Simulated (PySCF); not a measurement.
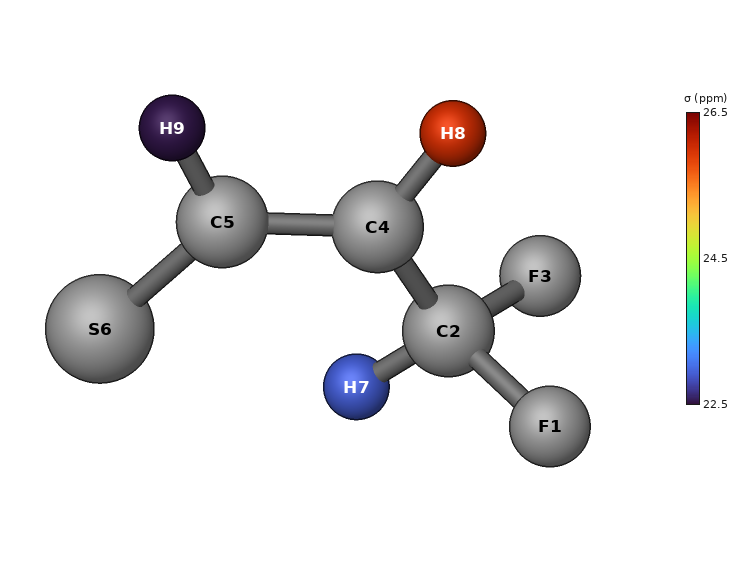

Atoms are coloured by their isotropic NMR shieldings (H only, the others grey). The species has charge −1 and is a spin singlet. Geometry: a frame of a GFN2-xTB molecular-dynamics simulation, not a minimum. Level of theory: GIAO PBE0/pcSseg-1 NMR shielding, non-relativistic, gas phase (PySCF 2.14.0).

Give the isotropic NMR shieldings of the H atoms atom by atom.

```tsv
atom	σ (ppm)
H7	22.94
H8	26.00
H9	22.54
```

Time and hardware: the PBE0/pcSseg-1 NMR shielding run behind this (9 atoms in its input) took 19 s of wall time on one thread (processor not recorded).
